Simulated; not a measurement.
System: Ca2SnGeCl2, space group P-3m1, 6 atoms in the cell.

```cif
data_structure
_symmetry_space_group_name_H-M 'P-3m1'
_symmetry_Int_Tables_number 164
_cell_length_a 3.6921
_cell_length_b 3.6921
_cell_length_c 13.9277
_cell_angle_alpha 90.000
_cell_angle_beta 90.000
_cell_angle_gamma 120.000
_cell_volume 164.42
loop_
_atom_site_label
_atom_site_type_symbol
_atom_site_symmetry_multiplicity
_atom_site_Wyckoff_symbol
_atom_site_fract_x
_atom_site_fract_y
_atom_site_fract_z
_atom_site_occupancy
Ca1 Ca 2 d 0.33333 0.66667 0.65360 1
Sn1 Sn 1 a 0.00000 0.00000 0.00000 1
Ge1 Ge 1 b 0.00000 0.00000 0.50000 1
Cl1 Cl 2 d 0.66667 0.33333 0.77310 1
```

Method: DFT PBE+D3(BJ), scalar-relativistic, plane waves, PAW, no spin polarisation, 12×12×4 k mesh, 420 eV cutoff, Gaussian smearing of 0.1 eV.

What does the calculation give for the electronic structure? The path is Γ–M–K–Γ–A–L–H–A|L–M|H–K.

A metal: bands cross the Fermi level along this path. Bands cross the Fermi level on Γ–M, M–K, K–Γ, A–L, L–H and H–A, and not on Γ–A, L–M and H–K. At A the nearest levels lie 0.65 eV below and 1.77 eV above the Fermi level.

The structure is an invented one, so it need not be a known or stable phase.

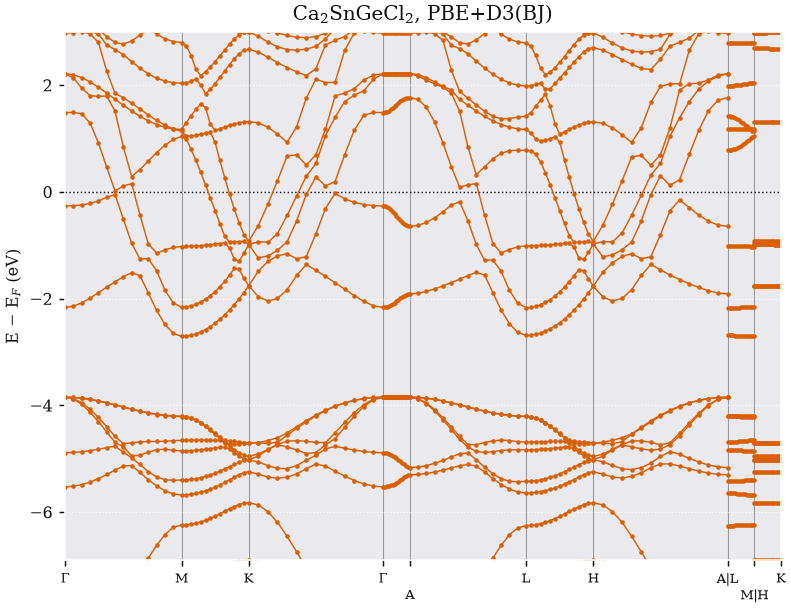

Band structure. Energies are counted from the Fermi level.

Timing: the PBE+D3(BJ) single point behind this (6 atoms in its input) took 3.4 min of wall time on one thread of Arm Neoverse N1, with a peak memory of 0.91 GiB. The command was `dft run input.yaml --threads 1 --pin off --max-ram 2560MiB --backend cpu --events-out ev --progress --plain --runs-dir out`. The host was shared with other jobs. The program was a development build.
